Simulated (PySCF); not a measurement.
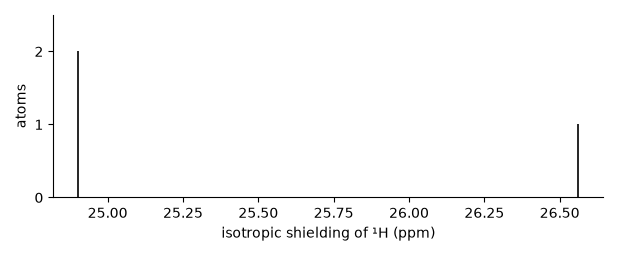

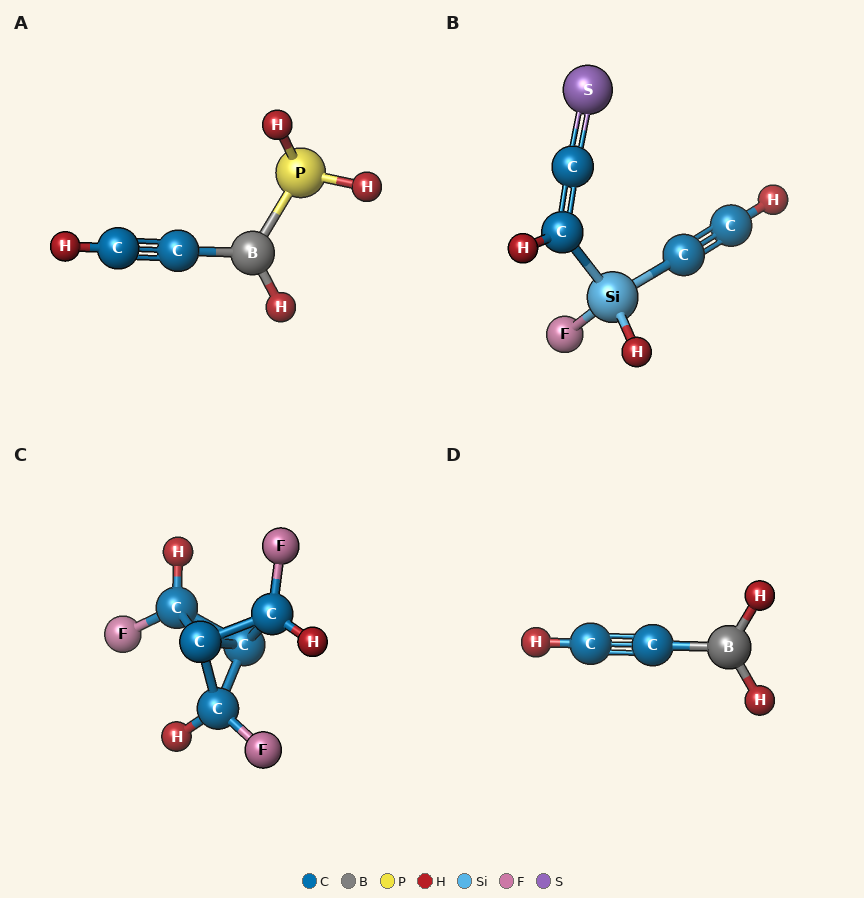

The sticks are computed shieldings of one of the molecules, for one fixed geometry (PBE0-D3(BJ)/def2-SVP) with near-equal lines merged to their mean. Low shielding means a high chemical shift. Method: GIAO PBE0/6-31G NMR shielding, non-relativistic, gas phase (PySCF 2.14.0).

### Match the spectrum to a structure.

D, `BC#C`. Its 3 H atoms give lines at 24.90 (2 atoms), 26.56 ppm.

Timing: 4 timed runs behind this (PBE0/6-31G NMR shielding; inputs of 6 to 11 atoms) took 1.4 to 8.7 s of wall time each, on one thread of Arm Neoverse V1 or Arm Neoverse V2. The hosts were shared with other jobs.
